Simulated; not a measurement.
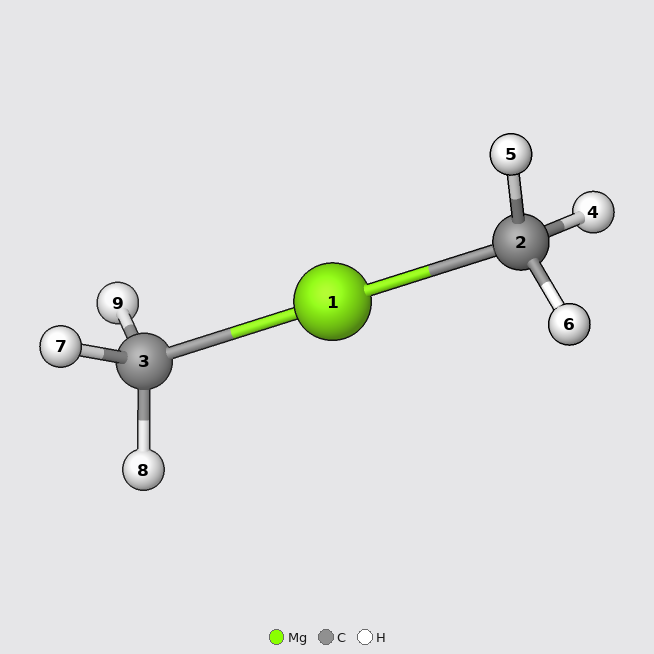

The atoms are numbered. The computed structure is the end point of a PBE0-D4/def2-TZVP optimisation.

Estimate the angles C2–Mg1–C3, Mg1–C2–H4.

| angle | degrees |
| --- | --- |
| C2–Mg1–C3 | 180.0 |
| Mg1–C2–H4 | 111.9 |

Timing: the PBE0-D4/def2-TZVP relaxation behind this (9 atoms in its input) took 6.5 s on 4 threads (processor not recorded). The program was a development build.
